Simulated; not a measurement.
# Run report: Si, single-point calculation

The run: single-point calculation of Si (slab, 4 atoms in the cell). Method and program: DFT PBE+D3(BJ), scalar-relativistic, plane waves, PAW, PAW set soft_1, no spin polarisation.

Figures and captions count atoms from 1; the log counts them from 0 in places.

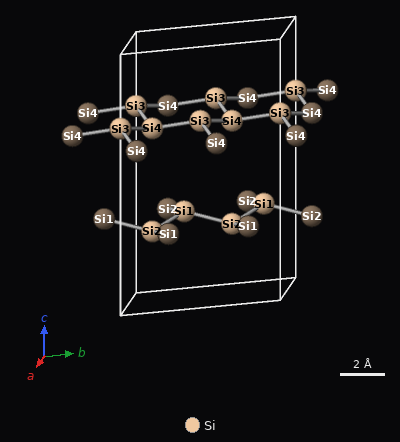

Figure 1. The input geometry (ball-and-stick view of the 1 × 2 repeat of the cell, with the vacuum cut short, seen slightly off an axis; neighbours outside the cell are drawn fainter; atoms are numbered from 1 in the order of the input).

**The input**
```yaml
crystal:
  lattice:
    - [3.8475254764, 0.0, 0.0]
    - [-1.9237627382, 3.3320548043, 0.0]
    - [0.0, 0.0, 18.441595825]
  atoms:
    - { symbol: Si, position: [0.3333333333, 0.6666666667, 0.2695427207] }
    - { symbol: Si, position: [0.6666666667, 0.3333333333, 0.2440135899] }
    - { symbol: Si, position: [1.0, 1.0, 0.5336629172] }
    - { symbol: Si, position: [0.6666666667, 1.3333333333, 0.5081337863] }
basis:
  ecutwfc: 420
kpoints:
  mp_grid: { grid: [9, 9, 1] }
hamiltonian:
  xc: pbe
  pseudopotentials: { kind: paw, paw: { folder: soft_1 } }
  dispersion: d3bj
scf:
  occupations: { method: gaussian, width: 0.1 }
output:
  forces: true
  eigenvalues: true
  write_density: true
  write_potential: true
  elf: true
  volumetric_format: npy
efield:
  axis: 3
  dipole_correction: true
  ramp_width: 0.04
```

Hardware: 1 thread of Arm Neoverse V2, 24 GiB of memory available, shared host.

Run as:
```bash
dft run input.yaml --threads 1 --pin off --max-ram 3072MiB --backend cpu --events-out ev --progress --plain --runs-dir out
```

**Output**
```
Engine: dft, aarch64-unknown-linux-gnu
Pseudopotentials: kind: paw
Pseudopotential: Si, paw, valence charge 4, recommended cutoff 420 eV (normal), [file]
Functional definition: PBE
  parameter kappa = 0.804
  parameter beta = 0.06672455060314922
  exchange = pbe_x(kappa = kappa, mu = beta*pi^2/3)
  correlation = pbe_c(beta = beta)
Crystal: 4 atoms, lattice volume = 236.424 Å³
Basis set: ecut = 420 eV, 4633 PW (Γ), exchange–correlation on 54×54×250 points (8 copies of the dense FFT grid, shifted against one another)
Bands: 12, of which v1, the nominal top of the filled ones, is band 8 counted from 1 (7 counted from 0)
Symmetry: 6 space group operations
Space group: P3m1 (ITA 156), of the structure as read, at distance tolerance 6.2e-5 Å
k-points: 12 of 81 (time reversal used)
Non-local potential: Si, projectors of the file, l = 0: 2, l = 1: 2, l = 2: 1
PAW form: soft (Blöchl's): semilocal exchange-correlation on the pseudo side does not see the compensation charge
PAW one-centre angular grid: Si, 110 points (default); XC on 64 Gauss nodes
Initial density: superposition of atomic densities (neutral atoms: chi_scale 0, normalization atom)
Initial wavefunctions: pseudopotential atomic-orbital guess
Functional: x = pbe(κ = 0.804, μ = 0.2195149727645171), c = pbe(β = 0.06672455060314922)
SCF iter   1: F=—  HF=-2542.217928 eV  |F-HF|=—  |Δ(HF+E_count)|=         —  Δρ=2.69e-2  dr2=1.90e0  ethr=3.10e-3  p=0.000 e·Å  D=2.56e-8 V/Å  ΔV_dip=-0.00 eV  dr2_dipole=9.89e-5  V_vac-E_F(+/−)=5.87/5.87 eV  ⟨swp⟩=9.2  Hψ=1335  notcnv=0
efield: sawtooth ramp at fractional position 0.8688 (placed from the atoms, in the widest stretch of the axis that holds none; the zero of the levels goes with the place), width 0.0400; the density the first Hamiltonian is built on has a dipole p = 0.000 e·Å; the dipole correction subtracts the counter field D = 2.56e-8 V/Å, which shifts the + side's vacuum level by -0.00 eV against the − side's; the planar-averaged density in the ramp window peaks in size at 8.4e-7 e/Å³
preconditioner: auto → LDOS  [metal: Δε(μ)=0.018 eV  Ē_g=7.282 eV  σ=0.100 eV  W_gap=0.10  n_scr=10 (ndim 8)  ℏωp=9.7 eV  f_vac=0.445  D(μ)=0.58/eV (n_scr^D=2)  β→1.0]
SCF iter   2: F=—  HF=-2541.701999 eV  |F-HF|=—  |Δ(HF+E_count)|=   5.16e-1  Δρ=7.45e-3  dr2=2.66e-1  ethr=3.10e-3  p=-0.029 e·Å  D=-2.20e-2 V/Å  ΔV_dip=0.41 eV  dr2_dipole=1.73e-2  V_vac-E_F(+/−)=4.37/3.96 eV  ⟨swp⟩=3.2  Hψ=436  notcnv=0
SCF iter   3: F=—  HF=-2541.623760 eV  |F-HF|=—  |Δ(HF+E_count)|=   7.82e-2  Δρ=1.98e-3  dr2=6.28e-2  ethr=1.66e-3  p=0.019 e·Å  D=1.43e-2 V/Å  ΔV_dip=-0.26 eV  dr2_dipole=1.95e-2  V_vac-E_F(+/−)=4.64/4.90 eV  ⟨swp⟩=3.5  Hψ=418  notcnv=0
SCF iter   4: F=—  HF=-2541.614101 eV  |F-HF|=—  |Δ(HF+E_count)|=   9.66e-3  Δρ=7.51e-4  dr2=6.59e-3  ethr=3.92e-4  p=-0.007 e·Å  D=-5.04e-3 V/Å  ΔV_dip=0.09 eV  dr2_dipole=1.32e-3  V_vac-E_F(+/−)=4.65/4.56 eV  ⟨swp⟩=2.2  Hψ=236  notcnv=0
SCF iter   5: F=—  HF=-2541.613089 eV  |F-HF|=—  |Δ(HF+E_count)|=   1.01e-3  Δρ=1.91e-4  dr2=3.25e-4  ethr=4.12e-5  p=-0.004 e·Å  D=-2.69e-3 V/Å  ΔV_dip=0.05 eV  dr2_dipole=1.04e-4  V_vac-E_F(+/−)=4.63/4.58 eV  ⟨swp⟩=2.2  Hψ=225  notcnv=0
SCF iter   6: F=—  HF=-2541.613049 eV  |F-HF|=—  |Δ(HF+E_count)|=   3.95e-5  Δρ=6.51e-5  dr2=2.16e-5  ethr=2.03e-6  p=-0.002 e·Å  D=-1.54e-3 V/Å  ΔV_dip=0.03 eV  dr2_dipole=1.06e-6  V_vac-E_F(+/−)=4.62/4.59 eV  ⟨swp⟩=2.1  Hψ=207  notcnv=0
SCF iter   7: F=—  HF=-2541.613062 eV  |F-HF|=—  |Δ(HF+E_count)|=   1.32e-5  Δρ=2.31e-5  dr2=2.65e-6  ethr=1.35e-7  p=-0.002 e·Å  D=-1.46e-3 V/Å  ΔV_dip=0.03 eV  dr2_dipole=2.23e-7  V_vac-E_F(+/−)=4.62/4.59 eV  ⟨swp⟩=2.6  Hψ=244  notcnv=0
SCF iter   8: F=—  HF=-2541.613063 eV  |F-HF|=—  |Δ(HF+E_count)|=   6.31e-7  Δρ=6.57e-6  dr2=1.10e-7  ethr=1.65e-8  p=-0.002 e·Å  D=-1.40e-3 V/Å  ΔV_dip=0.03 eV  dr2_dipole=4.67e-10  V_vac-E_F(+/−)=4.61/4.59 eV  ⟨swp⟩=2.8  Hψ=239  notcnv=0
SCF iter   9: F=-2541.613063 eV  HF=-2541.613063 eV  |F-HF|=2.00e-9  |Δ(HF+E_count)|=   1.33e-7  Δρ=1.50e-6  dr2=8.82e-9  ethr=6.25e-10  p=-0.002 e·Å  D=-1.38e-3 V/Å  ΔV_dip=0.03 eV  dr2_dipole=1.83e-9  V_vac-E_F(+/−)=4.61/4.59 eV  ⟨swp⟩=13.9  Hψ=1347  notcnv=0
SCF 1 converged in 9 iterations: F = -2541.613063 eV  dr2 = 8.82e-9
  greatest PAW one-centre occupation: 0.643 electrons in one spin orbital (limit 2), on the Si atom at site 1 (counted from 0), in its partial waves of l = 0
WARN: The output density's exchange-correlation potential varies sharply where the density is thin. Do not read a vacuum level from v_tot or v_xc, or from such a field of the output density. On a cell that repeats whose density bears no net charge and no dipole along the vacuum's axis use v_es (v_loc + v_h of the components); under efield.dipole_correction with no amplitude use v_es + v_field, which holds any external_charges[].barrier, or the levels of the report's work_function block, which leave it out; under a non-zero efield.amplitude the vacuum is tilted and has no level; on a cell that repeats and bears such a dipole with no correction it is tilted too, and efield.dipole_correction with no amplitude gives each side of its ramp a level where efield: is served; in a cell that repeats whose density bears a net charge (total_charge, or a fill off its count) it is curved and has none; of a slab under crystal.periodic whose density bears no net charge use v_es, which has a level on each side, short of where the two are joined; of another it falls or rises all the way out and has none; of a slab beside external_charges read slab_vacuum_level instead, which it has where they leave it neutral. The grid or the basis barely resolves most such structure, and the values can differ between equally converged runs; as a rule a tighter scf.convergence.dr2_threshold does not remove it. Where the density itself ripples (under the LDA too) a higher basis.ecutwfc lessens it. The files hold the spikes' plane waves up to the density's cutoff. Files: v_tot_of_output_density and the like, and their columns of v_z.tsv (output.write_potential); v_xc_of_output_density and the like, and their columns of v_comp_z.tsv (output.write_potential_components). Measured: with its Gaussian average of σ = 0.25 Å subtracted twice, the exchange-correlation potential is over 0.1 eV at 141 of the grid points where the equally averaged density (valence and model cores) is under 1e-3 e/Å³, and 0.709 eV at the most among them, at an averaged density of 4.2e-8 e/Å³. See output.write_potential in the manual, Limitations
SCF converged after 9 iterations
Free energy (F): -2541.613063 eV
Harris-Foulkes:  -2541.613063 eV  (|F-HF|=2.00e-9)
Internal energy: -2541.610272 eV  (E = F + TS)
E sigma→0 (E₀):  -2541.611667 eV
Entropy (-TS):   -0.002791 eV (-0.698 meV/atom)
Fermi energy:    -0.862582 eV
Dipole field:    D = -0.001327 V/Å  (p = -0.001733 e·Å, saw-weighted, corrected)
Work function:   Φ+ = 4.6138 eV   Φ− = 4.5894 eV
Levels:          The Fermi level and band energies are counted from a zero that moves with the ramp; work functions are not
--- Per-component energies (eV) ---
  E_band       = -92.638651
  E_kinetic    = 156.957371
  E_local      = -1800.127203  (includes V_loc(G=0)·N_el)
  E_nonlocal   = 91.933894
  E_hartree    = 825.154372
  E_xc         = -222.189652
  E_vxc        = -185.832687  (∫ρ·V_xc dr)
  E_paw        = -2045.802087  (= ΣΔE_a)
  E_vpaw       = -5.877386  (= ΣTr[D̂ρ^β])
  E_aug_tail   = 0.000156  (compensation charges beyond the density's cutoff)
  E_efield     = 0.000001  (sawtooth field / dipole correction)
  E_vefield    = 0.000002  (∫n·V_field dr)
  E_ewald      = 453.374368
  E_disp       = -0.911492  (pairwise vdW)
  E_smearing   = -0.002791  (= −TS)
  E_closure    = -0.000000  (closes the sum)
  Σ components = -2541.613063   (vs F -2541.613063, Δ=0.00e0)
--- Forces (eV/Å), atoms counted from 1 ---
  atom   1  Si    -0.00000000     0.00000000     0.09552836
  atom   2  Si     0.00000000    -0.00000000     0.05106591
  atom   3  Si     0.00000000    -0.00000000    -0.03313251
  atom   4  Si     0.00000000     0.00000000    -0.11352851
  max |Σ_I F_I| component: 6.67e-5 eV/Å
--- Band table (eV; the first three rows and the last of 12) ---
  k-point 0: bands = ["-11.9932", "-11.9475", "-4.3098", "-3.8047", "-2.0609", "-2.0609", "-2.0431", "-2.0431", "1.1647", "1.2001", "1.3461", "2.1686"]
  k-point 1: bands = ["-11.8477", "-11.8022", "-4.2041", "-3.7423", "-3.0210", "-2.9889", "-2.3098", "-2.2882", "1.4374", "1.5431", "1.5847", "2.4597"]
  k-point 2: bands = ["-11.4169", "-11.3724", "-4.8926", "-4.8673", "-3.6305", "-3.1658", "-2.7956", "-2.7701", "1.0065", "1.0531", "1.6177", "2.2636"]
  k-point 11: bands = ["-8.6993", "-8.6834", "-8.6677", "-8.6584", "-5.3373", "-5.3236", "-1.0588", "-0.8755", "-0.8498", "-0.6580", "3.1039", "3.1509"]
```

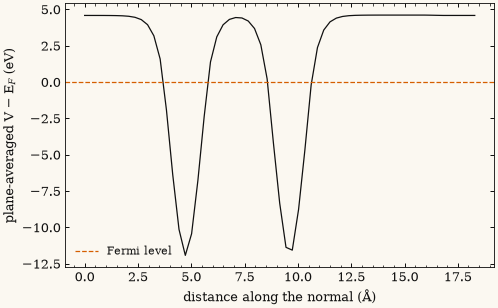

Figure 2. Plane average of the electrostatic potential energy of an electron across the cell, from the Fermi level. The vacuum level lies 4.61 eV above the Fermi level on the upper side and 4.59 eV on the lower.

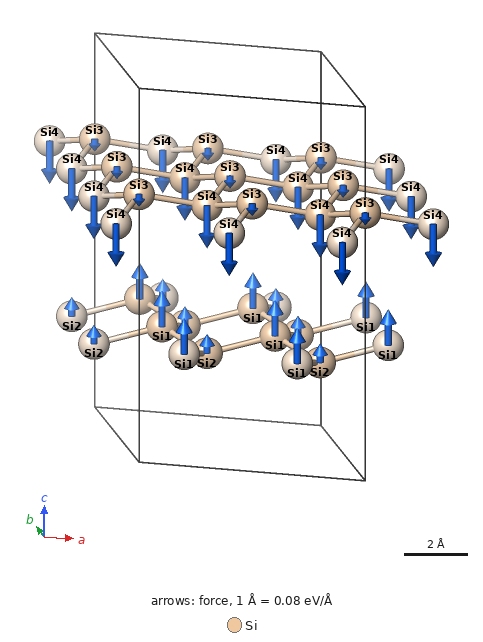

Figure 3. Forces on the atoms as blue arrows (ball-and-stick view of the 2 × 2 repeat of the cell, with the vacuum cut short, seen slightly off an axis; neighbours outside the cell are drawn fainter; atoms are numbered from 1 in the order of the input). The largest act on Si4 (0.11 eV/Å); Si1 (0.10 eV/Å); Si2 (0.05 eV/Å). The geometry is not a stationary point of this energy.

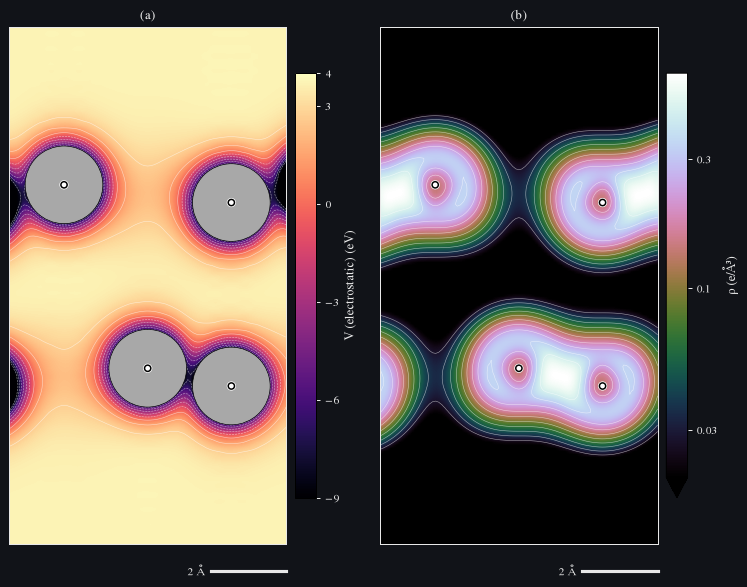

Figure 4. (a) electrostatic potential (local pseudopotential plus Hartree) felt by an electron; (b) valence electron density on the (110) plane of the calculation cell, a cut from vacuum to vacuum. Circles mark the nuclei in the plane (Si). Grey discs, where drawn, cover atomic cores. The section cuts through Si sites. Si–Si (2.27 Å): ρ at the midpoint is about 0.62 e/Å³, a local maximum along the line. The density dies away to nearly zero in the vacuum. Core electrons are frozen (PAW), so the fields are smoothed inside the atomic spheres.

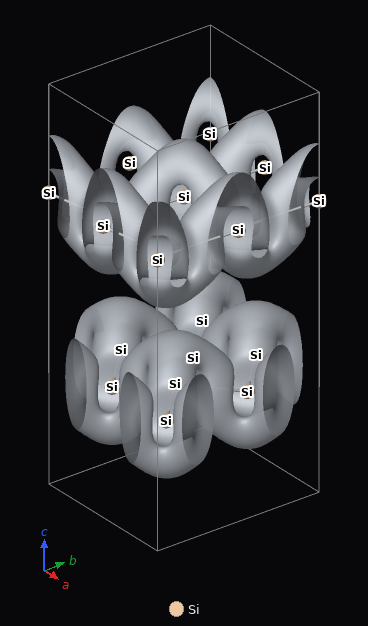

Figure 5. Isosurface of the ELF at 0.7 (grey), seen slightly off an axis. Only the valence region is drawn (cores and ρ < 0.01 e/Å³ removed). Sticks mark near contacts. Counts are for one cell; the picture repeats the cell along the surface. Along the contacts the grid gives the following. Si–Si (2.27 Å): the ELF peaks at about 0.95 between the atoms (a shared electron pair).

**Key numbers**

| quantity | value |
| --- | --- |
| outcome | converged |
| electrons treated | 16 |
| free energy | −2541.6131 eV |
| work function, top face | 4.61 eV |
| work function, bottom face | 4.59 eV |
| Fermi energy | −0.863 eV |
| gap on the k-point mesh | 0.03 eV |
| work function (upper face) | 4.61 eV |
| largest force (length of the vector) | 0.114 eV/Å |
| wall time | 4.9 s |
| peak memory | 0.35 GiB |

**Remarks**

Warnings of the run: the exchange-correlation potential is rough where the density is thin.
